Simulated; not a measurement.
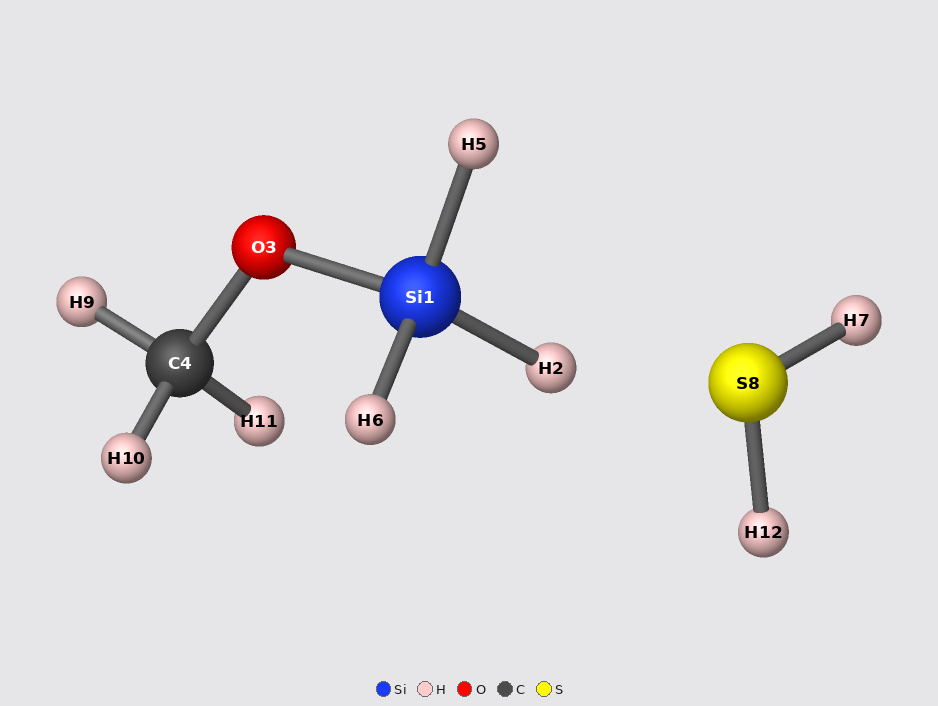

Harmonic vibrations computed with RKS PBE0-D4/def2-TZVP at a stationary point of the same level.

### How many imaginary frequencies does it have?

A minimum: no imaginary frequency, and the lowest mode lies at 38 cm⁻¹.

### How many vibrational modes are there, and where do they lie?

30 modes: 38, 59, 67, 68, 109, 137, 165, 191, 246, 747, 749, 785, 925, 938, 959, 1153, 1182, 1208, 1216, 1481, 1495, 1497, 2199, 2208, 2267, 2724, 2739, 3005, 3062, 3116 cm⁻¹.

Cost: the PBE0-D4/def2-TZVP vibrational analysis behind this (12 atoms in its input) took 80 s of wall time on 4 threads (processor not recorded). The program was a development build.
